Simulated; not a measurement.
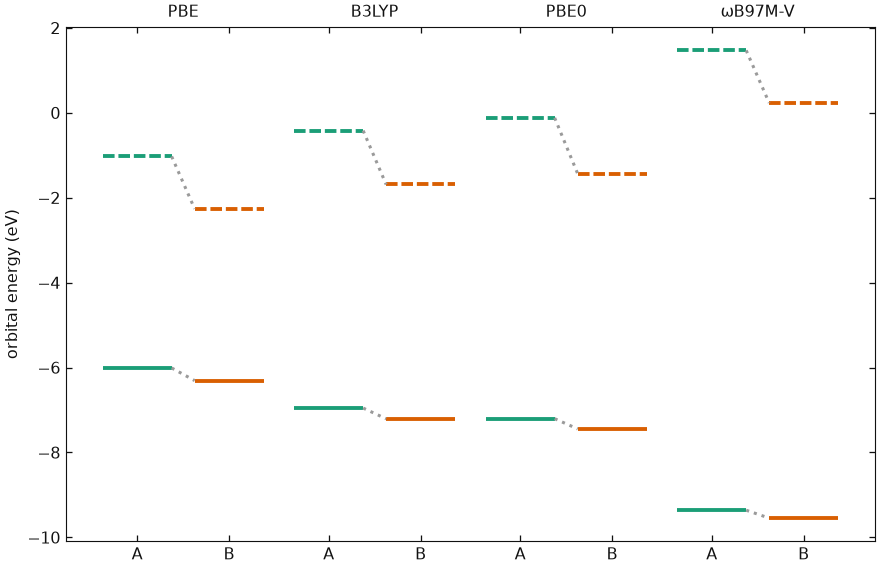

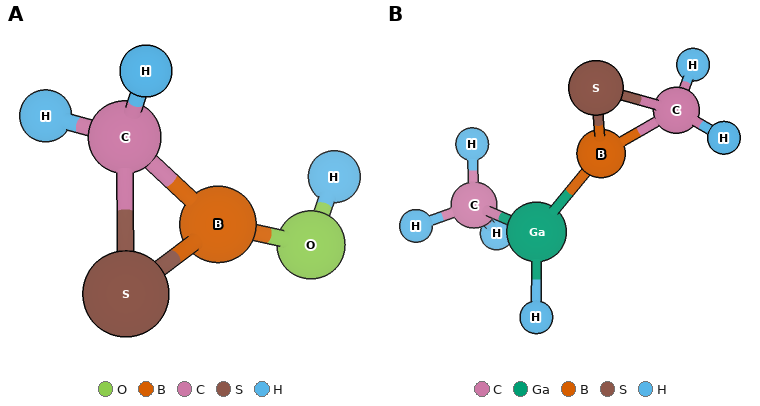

One change: A, CH₃BOS (SMILES OB1CS1), becomes B, C₂H₆BGaS (SMILES [CH3][GaH][B]1CS1). OH on B is replaced by CH₄Ga (bound through Ga). HOMO (solid) and LUMO (dashed) computed in def2-TZVPP at PBE0-D4/def2-TZVP geometries, both minima by their frequencies, gas phase. Empty levels above zero depend strongly on the basis.

Q: What does the change do to HOMO and LUMO?

A: PBE: the HOMO falls by 0.30 eV, the LUMO falls by 1.23 eV, and the separation goes from 4.98 to 4.05 eV. B3LYP: the HOMO falls by 0.25 eV, the LUMO falls by 1.27 eV, and the separation goes from 6.53 to 5.52 eV. PBE0: the HOMO falls by 0.24 eV, the LUMO falls by 1.31 eV, and the separation goes from 7.08 to 6.01 eV. ωB97M-V: the HOMO falls by 0.19 eV, the LUMO falls by 1.24 eV, and the separation goes from 10.83 to 9.78 eV.

Q: Do the functionals agree on the effect?

A: They agree on the direction for both levels; the HOMO shift lies between −0.30 and −0.19 eV and the LUMO shift between −1.31 and −1.23 eV, while the separations themselves differ by up to 5.8 eV between functionals.

Note: one conformer of each flexible molecule.
